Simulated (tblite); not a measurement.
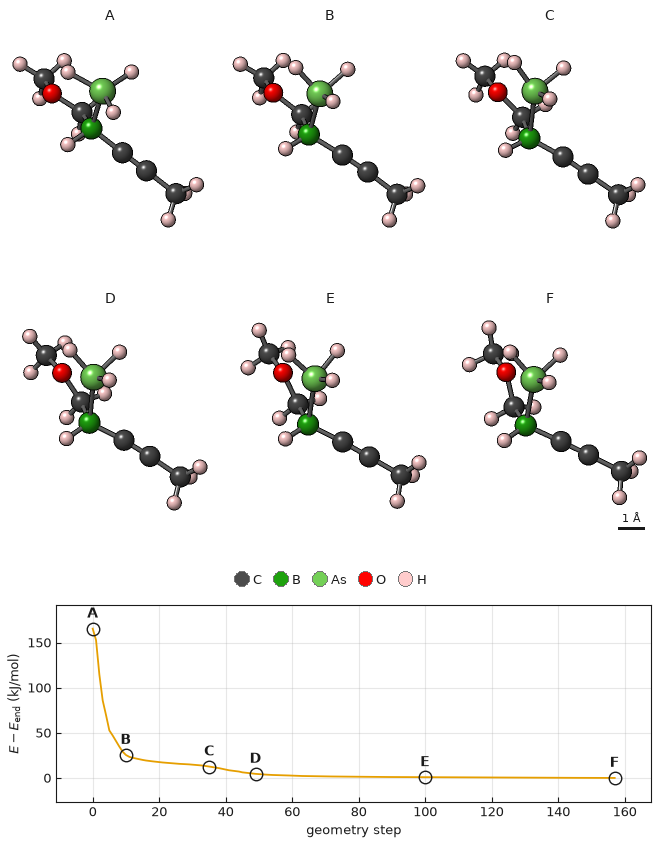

Frames of a relaxation of C5H12AsBO, marked on the history of the run. A ball-and-stick model, seen from a free direction.

Theory: tblite, GFN2-xTB geometry optimisation, gas phase. 

Describe the path.

After 157 geometry steps the energy has fallen by 165.4 kJ/mol. The largest move after the best rigid fit is that of an H atom, 1.44 Å. Largest moves by element: H 1.44 Å, B 0.63 Å, O 0.59 Å, C 0.57 Å, As 0.48 Å. Among the contacts that change: As–O 3.316 → 2.607 Å, As–B 2.035 → 2.242 Å, As–H 1.559 → 1.480 Å, As–H 1.565 → 1.501 Å. Among the angles between lasting bonds that change: B–As–H 101.6° → 131.1°, H–As–H 116.5° → 92.0°, H–As–H 116.1° → 93.3°. Among other motions, groups turn about B–C by about 50°. From step 0 to 10: H atoms move most (0.43 Å), energy −140.0 kJ/mol. From step 10 to 35: H atoms move most (0.33 Å), energy −12.8 kJ/mol. From step 35 to 49: an H atom moves most (0.48 Å), energy −8.12 kJ/mol. From step 49 to 100: an H atom moves most (0.44 Å), energy −3.76 kJ/mol. From step 100 to 157: an H atom moves most (0.43 Å), energy −0.76 kJ/mol.

```
step  E − E(0), kJ/mol
   0              0.00
   1            -12.72
   2            -50.89
   3            -79.51
   4            -95.69
   5           -112.78
   6           -118.37
   7           -124.64
   8           -130.68
   9           -136.31
  10           -140.00
  18           -147.04
  25           -149.55
  33           -151.67
  41           -156.93
  49           -160.91
  56           -162.32
  64           -163.34
  72           -163.81
  80           -164.14
  87           -164.34
  95           -164.55
 103           -164.73
 111           -164.83
 118           -164.90
 126           -165.15
 134           -165.24
 142           -165.29
 149           -165.37
 157           -165.43
```

Cost: the GFN2-xTB geometry optimisation behind this (20 atoms in its input) needed 1.3 s of wall time on one thread of Arm Neoverse V1, with a peak memory of 0.18 GiB. The host was shared, so the time is rough.
